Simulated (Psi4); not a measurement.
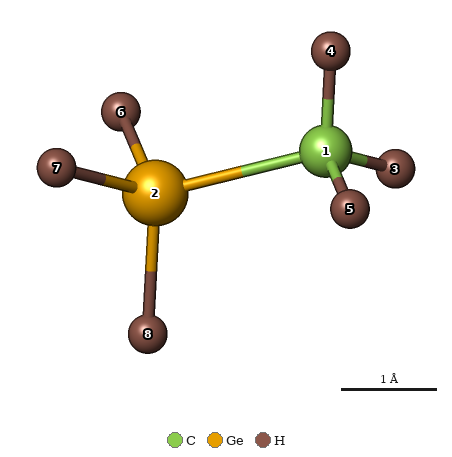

The structure (ball-and-stick view, seen at a tilt; atoms are numbered from 1 in the order of the input). Sticks mark near contacts. Bond lengths as drawn: C–Ge 1.95 Å, C–H 1.09 Å and Ge–H 1.54 Å.

**Run report: CH6Ge, energy and gradient calculation (part 1 of 2)**

- system: CH6Ge, multiplicity 3
- method: PBE0/def2-SVPD, UKS (Psi4 1.11)

The geometry is that of the parent species in another charge or spin state. The geometry comes from this level: PBE0-D4/def2-TZVP.

### Output
```
Psi4 1.11 release

gradient() will perform analytic gradient computation.

   => Loading Basis Set <=

    Name: DEF2-SVPD
    Role: ORBITAL
    Keyword: BASIS

         ---------------------------------------------------------
                                   SCF
                              UKS Reference
                        1 Threads,   1525 MiB Core
         ---------------------------------------------------------

  ==> Geometry <==

    Molecular point group: c1
    Full point group: C1

    Geometry (in Bohr), charge = 0, multiplicity = 3:

       Center              X                  Y                   Z               Mass
    ------------   -----------------  -----------------  -----------------  -----------------
         C           -0.587515850000     0.359614880000    -1.835679960000    12.000000000000
         GE           0.561059690000    -0.343741180000     1.600031110000    73.921177761000
         H           -2.608011020000     0.763827300000    -1.845317560000     1.007825032230
         H            0.413472080000     1.988369830000    -2.604798490000     1.007825032230
         H           -0.235459880000    -1.264982670000    -3.053797420000     1.007825032230
         H            0.058014590000     1.943016400000     3.326106950000     1.007825032230
         H            3.414924080000    -0.906312650000     1.620818100000     1.007825032230
         H           -0.842250930000    -2.647884250000     2.687379520000     1.007825032230

  Running in c1 symmetry.

  Rotational constants: A =      1.78063  B =      0.18318  C =      0.18316 [cm^-1]
  Rotational constants: A =  53381.93406  B =   5491.60560  C =   5490.85614 [MHz]
  Nuclear repulsion =  119.994906979970438

  Charge       = 0
  Multiplicity = 3
  Electrons    = 44
  Nalpha       = 23
  Nbeta        = 21

  ==> Algorithm <==

  SCF Algorithm Type is PK.
  DIIS enabled.
  MOM disabled.
  Fractional occupation disabled.
  Guess Type is SAD.
  Energy threshold   = 1.00e-09
  Density threshold  = 1.00e-08
  Integral threshold = 1.00e-12

  ==> Primary Basis <==

  Basis Set: DEF2-SVPD
    Blend: DEF2-SVPD
    Number of shells: 46
    Number of basis functions: 106
    Number of Cartesian functions: 112
    Spherical Harmonics?: true
    Max angular momentum: 2

  ==> DFT Potential <==

   => LibXC <=

    Version 7.1.2

   => Composite Functional: PBE0 <=

    PBE0 Hyb-GGA Exchange-Correlation Functional

    Deriv               =              1
    GGA                 =           TRUE
    Meta                =          FALSE

    Exchange Hybrid     =           TRUE
    MP2 Hybrid          =          FALSE

   => Exchange Functionals <=

    0.7500   Perdew, Burke & Ernzerhof

   => Exact (HF) Exchange <=

    0.2500               HF

   => Correlation Functionals <=

    1.0000   Perdew, Burke & Ernzerhof

   => LibXC Density Thresholds  <==

    XC_HYB_GGA_XC_PBEH:  1.00E-15

   => Molecular Quadrature <=

    Radial Scheme          =       TREUTLER
    Pruning Scheme         =           NONE
    Nuclear Scheme         =       TREUTLER

    Blocking Scheme        =         OCTREE
    BS radius alpha        =              1
    Pruning alpha          =              1
    Radial Points          =             99
    Spherical Points       =            590
    Total Points           =         446335
    Total Blocks           =           3230
    Max Points             =            256
    Max Functions          =            105
    Weights Tolerance      =       1.00E-15

  ==> Integral Setup <==

  Using in-core PK algorithm.
   Calculation information:
      Number of atoms:                   8
      Number of AO shells:              46
      Number of primitives:             82
      Number of atomic orbitals:       112
      Number of basis functions:       106

      Integral cutoff                 1.00e-12
      Number of threads:                 1

  Performing in-core PK
  Using 32165912 doubles for integral storage.
  We computed 580587 shell quartets total.
  Whereas there are 584821 unique shell quartets.

  ==> DiskJK: Disk-Based J/K Matrices <==

    J tasked:                  Yes
    K tasked:                  Yes
    wK tasked:                  No
    Memory [MiB]:              963
    Schwarz Cutoff:          1E-12

  Cached 14.3% of DFT collocation blocks in 0.175 [GiB].

  Minimum eigenvalue in the overlap matrix is 4.1031562916E-04.
  Reciprocal condition number of the overlap matrix is 4.9585819132E-05.
    Using symmetric orthogonalization.

  ==> Pre-Iterations <==

  SCF Guess: Superposition of Atomic Densities via on-the-fly atomic UHF (no occupation information).

   -------------------------
    Irrep   Nso     Nmo
   -------------------------
     A        106     106
   -------------------------
    Total     106     106
   -------------------------

  ==> Iterations <==

                        Total Energy        Delta E     RMS |[F,P]|

   @UKS iter SAD: -2114.60595744105422   -2.11461e+03   0.00000e+00
   @UKS iter   1: -2116.14597838864211   -1.54002e+00   2.36161e-02 DIIS/ADIIS
   @UKS iter   2: -2112.28559770111906    3.86038e+00   5.17848e-02 DIIS/ADIIS
   @UKS iter   3: -2117.63494155239050   -5.34934e+00   6.06832e-03 DIIS/ADIIS
   @UKS iter   4: -2117.57938313920249    5.55584e-02   5.42005e-03 DIIS/ADIIS
   @UKS iter   5: -2117.79081265375544   -2.11430e-01   1.05172e-03 DIIS/ADIIS
   @UKS iter   6: -2117.80108833302211   -1.02757e-02   3.32611e-04 DIIS/ADIIS
   @UKS iter   7: -2117.80267045702249   -1.58212e-03   1.32485e-04 DIIS/ADIIS
   @UKS iter   8: -2117.80420988189235   -1.53942e-03   9.54336e-05 DIIS
   @UKS iter   9: -2117.80514637799843   -9.36496e-04   1.02230e-04 DIIS/ADIIS
[... 27 lines of further cycles ...]
   @UKS iter  37: -2117.80155587339777    6.55446e-08   3.49331e-07 DIIS
   @UKS iter  38: -2117.80155581172539    6.16724e-08   2.33149e-07 DIIS
   @UKS iter  39: -2117.80155579187704    1.98484e-08   1.40169e-07 DIIS
   @UKS iter  40: -2117.80155579093980    9.37234e-10   1.16916e-07 DIIS
   @UKS iter  41: -2117.80155578965423    1.28557e-09   5.71083e-08 DIIS
   @UKS iter  42: -2117.80155578934682    3.07409e-10   3.70754e-08 DIIS
   @UKS iter  43: -2117.80155578926133    8.54925e-11   1.73809e-08 DIIS
   @UKS iter  44: -2117.80155578925769    3.63798e-12   1.22620e-08 DIIS
   @UKS iter  45: -2117.80155578926633   -8.64020e-12   1.27604e-08 DIIS
   @UKS iter  46: -2117.80155578926042    5.91172e-12   9.82119e-09 DIIS
  Energy and wave function converged.

  ==> Post-Iterations <==

   Electrons on quadrature grid:
      Nalpha   =   22.9999996348 ; deviation = -3.652e-07
      Nbeta    =   20.9999998357 ; deviation = -1.643e-07
      Ntotal   =   43.9999994705 ; deviation = -5.295e-07

   @Spin Contamination Metric:   4.633282546E-03
   @S^2 Expected:                2.000000000E+00
   @S^2 Observed:                2.004633283E+00
   @S   Expected:                1.000000000E+00
   @S   Observed:                1.000000000E+00

    Orbital Energies [Eh]
    ---------------------

    Alpha Occupied:

       1A   -399.103442     2A    -49.946408     3A    -44.442602
       4A    -44.438827     5A    -44.438825     6A    -10.357479
       7A     -6.329368     8A     -4.493029     9A     -4.481011
      10A     -4.481005    11A     -1.290353    12A     -1.284011
      13A     -1.284001    14A     -1.274595    15A     -1.274591
      16A     -0.837967    17A     -0.619658    18A     -0.526040
      19A     -0.526003    20A     -0.452719    21A     -0.383053
      22A     -0.382970    23A     -0.057679

    Alpha Virtual:

      24A     -0.028526    25A      0.020675    26A      0.020682
      27A      0.040057    28A      0.049028    29A      0.049042
      30A      0.074129    31A      0.074136    32A      0.093835
      33A      0.111876    34A      0.120756    35A      0.120778
      36A      0.156423    37A      0.156430    38A      0.175845
      39A      0.222004    40A      0.222013    41A      0.249003
      42A      0.251624    43A      0.276982    44A      0.276990
      45A      0.280827    46A      0.290819    47A      0.290838
      48A      0.324340    49A      0.324358    50A      0.326927
      51A      0.339749    52A      0.365296    53A      0.365310
      54A      0.388237    55A      0.408050    56A      0.443552
      57A      0.443947    58A      0.443957    59A      0.454807
      60A      0.454823    61A      0.580013    62A      0.580022
      63A      0.594778    64A      0.665876    65A      0.685945
      66A      0.685968    67A      0.745028    68A      0.745052
      69A      0.816772    70A      0.816784    71A      0.857234
      72A      0.896822    73A      0.949020    74A      0.949022
      75A      1.049218    76A      1.083677    77A      1.102588
      78A      1.102619    79A      1.490287    80A      1.490298
      81A      1.570531    82A      1.599978    83A      1.648859
      84A      1.648905    85A      1.749155    86A      1.802511
      87A      1.802584    88A      1.824453    89A      1.851651
      90A      1.851730    91A      1.959161    92A      1.959188
      93A      1.964547    94A      2.055536    95A      2.055601
      96A      2.190679    97A      2.431048    98A      2.431120
      99A      2.625706   100A      2.625728   101A      2.628232
     102A      2.763606   103A      2.773283   104A      2.773308
     105A      2.987550   106A      2.987697

    Beta Occupied:

       1A   -399.101901     2A    -49.945020     3A    -44.440310
       4A    -44.438124     5A    -44.438122     6A    -10.344657
       7A     -6.325874     8A     -4.488234     9A     -4.479057
      10A     -4.479049    11A     -1.283486    12A     -1.280411
      13A     -1.280400    14A     -1.272430    15A     -1.272426
      16A     -0.795444    17A     -0.580318    18A     -0.514038
      19A     -0.514006    20A     -0.364892    21A     -0.364882

    Beta Virtual:

      22A     -0.303230    23A     -0.015918    24A      0.012536
      25A      0.033399    26A      0.033409    27A      0.061525
      28A      0.062409    29A      0.062427    30A      0.083137
      31A      0.083145    32A      0.133385    33A      0.135229
      34A      0.138245    35A      0.138251    36A      0.166409
      37A      0.166414    38A      0.197970    39A      0.236593
      40A      0.236607    41A      0.261090    42A      0.263028
      43A      0.292001    44A      0.292289    45A      0.292291
      46A      0.303733    47A      0.303734    48A      0.334575
      49A      0.334596    50A      0.346049    51A      0.346354
      52A      0.377513    53A      0.377519    54A      0.405945
      55A      0.424326    56A      0.454527    57A      0.454536
      58A      0.455540    59A      0.469819    60A      0.469830
      61A      0.589499    62A      0.589507    63A      0.615894
      64A      0.689177    65A      0.697105    66A      0.697114
      67A      0.760001    68A      0.760019    69A      0.827426
      70A      0.827434    71A      0.882060    72A      0.934619
      73A      0.958546    74A      0.958550    75A      1.065871
      76A      1.095395    77A      1.116724    78A      1.116746
      79A      1.507721    80A      1.507732    81A      1.579406
      82A      1.606754    83A      1.662874    84A      1.662892
      85A      1.764614    86A      1.813080    87A      1.813138
      88A      1.859404    89A      1.866703    90A      1.866770
      91A      1.978361    92A      1.978404    93A      1.985012
      94A      2.071972    95A      2.071986    96A      2.224471
      97A      2.447954    98A      2.448022    99A      2.634035
     100A      2.634045   101A      2.640283   102A      2.782483
     103A      2.784068   104A      2.784108   105A      3.003201
     106A      3.003351

    Final Occupation by Irrep:
              A
    DOCC [    21 ]
    SOCC [     2 ]
    NA   [    23 ]
    NB   [    21 ]

  @UKS Final Energy: -2117.80155578926042

   => Energetics <=

    Nuclear Repulsion Energy =            119.9949069799704375
    One-Electron Energy =               -3185.2895378174180223
    Two-Electron Energy =                1012.5993942143497861
    DFT Exchange-Correlation Energy =     -65.1063191661623648
    Empirical Dispersion Energy =           0.0000000000000000
    VV10 Nonlocal Energy =                  0.0000000000000000
    Total Energy =                      -2117.8015557892604193

  UHF NO Occupations:
  HONO-2 :   21  A 1.9991276
  HONO-1 :   22  A 1.0000000
  HONO-0 :   23  A 1.0000000
  LUNO+0 :   24  A 0.0008724
  LUNO+1 :   25  A 0.0004717
  LUNO+2 :   26  A 0.0003568
  LUNO+3 :   27  A 0.0003526

Computation Completed

Properties will be evaluated at   0.000000,   0.000000,   0.000000 [a0]

Properties computed using the SCF density matrix

 Multipole Moments:

 ------------------------------------------------------------------------------------
     Multipole            Electronic (a.u.)      Nuclear  (a.u.)        Total (a.u.)
 ------------------------------------------------------------------------------------
```

The Psi4 run behind this (8 atoms in its input) took 3.2 min on one thread of AMD EPYC 7R43 (Zen 3). Launch command: `psi4 ch6ge.dat ch6ge.out -n 1`. The host was shared, so the time is rough.
